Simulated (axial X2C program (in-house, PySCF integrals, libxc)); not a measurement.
# Relativistic diatomic calculation for GaV

- system: GaV, single determinant with Ω = 3.
- method: PBE0, two-component X2C with atomic mean-field Coulomb and Gaunt terms, Ga dyall-cv3z, V dyall-cv3z (cores contracted) (axial X2C program (in-house, PySCF integrals, libxc))

## Input file
```
{"zs": [31, 23], "q": 0, "bas": ["dyall-cv3z", "dyall-cv3z"], "levels": ["PBE0", "HF", "B97-3"], "cc": true, "r0": 2.58, "thr": -1.0, "nmax": 90, "npts": 10, "nst": 2, "ntry": 6}
```

The line is the task of a batch: nuclear charges, charge, bases, the levels to run, a first guess of the distance and further settings. This report covers PBE0 with spin-orbit coupling. The log is that of the reference distance 2.438 Å, started from orbitals converged before.

The run was one of a batch that the task file lists, launched with:
```bash
python <driver script> task.json out
```

## Output
```
two-component X2C + atomic mean field  PBE0
basis functions 224  fitting functions 1265  grid points 5802
iter        total energy     max residual
   1      -2891.865069815     6.63e-06
   2      -2891.865069816     2.15e-05
   3      -2891.865069819     4.54e-06
   4      -2891.865069821     2.86e-06
converged
one-electron -4320.91555315  Coulomb 1396.57674938  exact exchange -29.75935137  xc functional -91.65696695  nuclear repulsion 154.75937300  atomic mean-field constant -0.86932073
```

## The points of the curve

| R (Å) | E (hartree) | dipole (D; origin at the first atom, positive when the second is positive) | highest filled (eV) | lowest empty (eV) |
| --- | --- | --- | --- | --- |
| 2.292 | −2891.862031 | 1.93 | −4.80 | −1.72 |
| 2.365 | −2891.864459 | 1.97 | −4.68 | −1.75 |
| 2.438 | −2891.865070 | 2.00 | −4.55 | −1.78 |
| 2.523 | −2891.864079 | 2.02 | −4.41 | −1.80 |
| 2.609 | −2891.861779 | 2.02 | −4.26 | −1.83 |

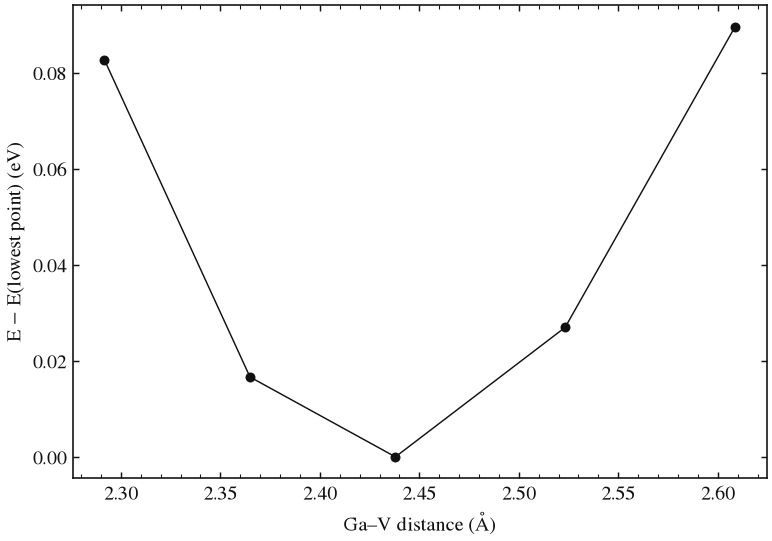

**Figure 1.** Energy at 5 bond lengths, for one set of occupations held fixed; the line joins the points. A polynomial of degree 3 through 5 points gives rₑ = 2.431 Å, ωₑ = 256.9 cm⁻¹ and Bₑ = 0.09741 cm⁻¹. The minimum lies 1.29 eV below Ga + V, each computed as one determinant at the same level.

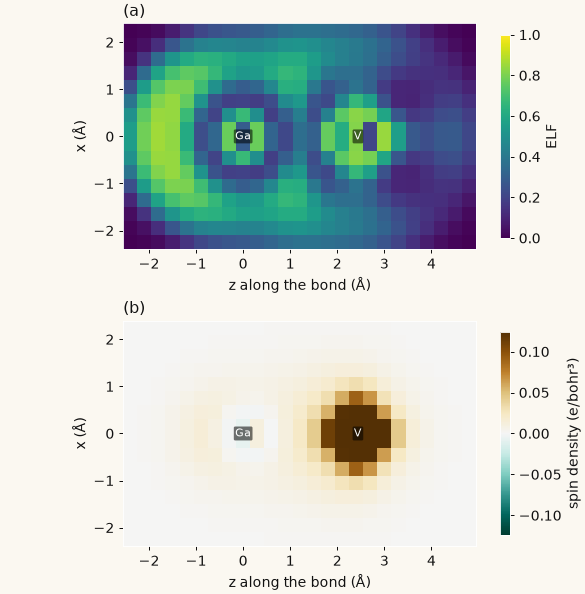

**Figure 2.** (a) electron localisation function; (b) spin density, in a plane that holds the axis, at 2.44 Å, on points 0.3 Å apart (one half computed, the other mirrored); the structure near the nuclei is finer than these points.

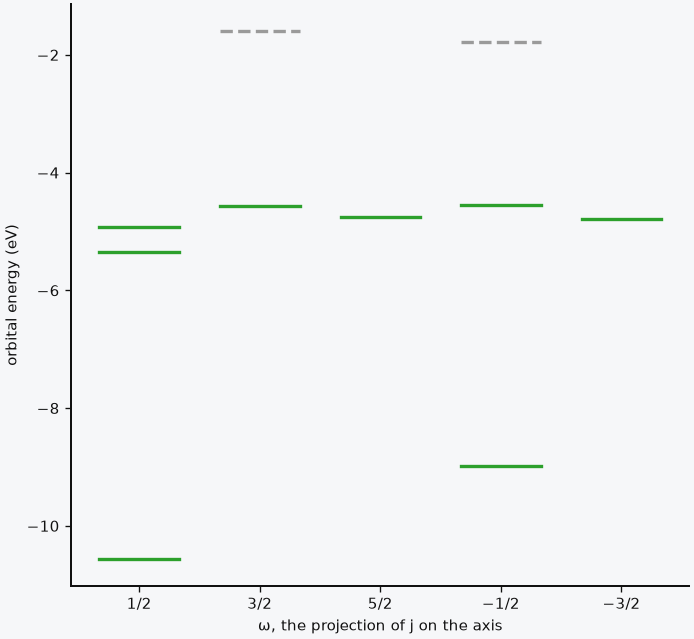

**Figure 3.** Orbital energies near the frontier at 2.44 Å, filled (solid) and empty (dashed). The highest filled spinor (−1/2; 58 % V d, 33 % Ga p) lies at −4.55 eV, the lowest empty one (−1/2; 56 % Ga p, 34 % V s) at −1.78 eV.

## Key numbers

- outcome: converged
- bond length rₑ: 2.431 Å
- ωₑ: 256.9 cm⁻¹
- energy at the minimum: −2891.86508 hartree
- depth below the fragments: 1.29 eV
- hardware: 1 thread of Intel Xeon (Granite Rapids), 64 GiB of memory available, shared host
- wall time: 8.9 s

## Notes

Limits: 5 of the 10 points asked for were kept.
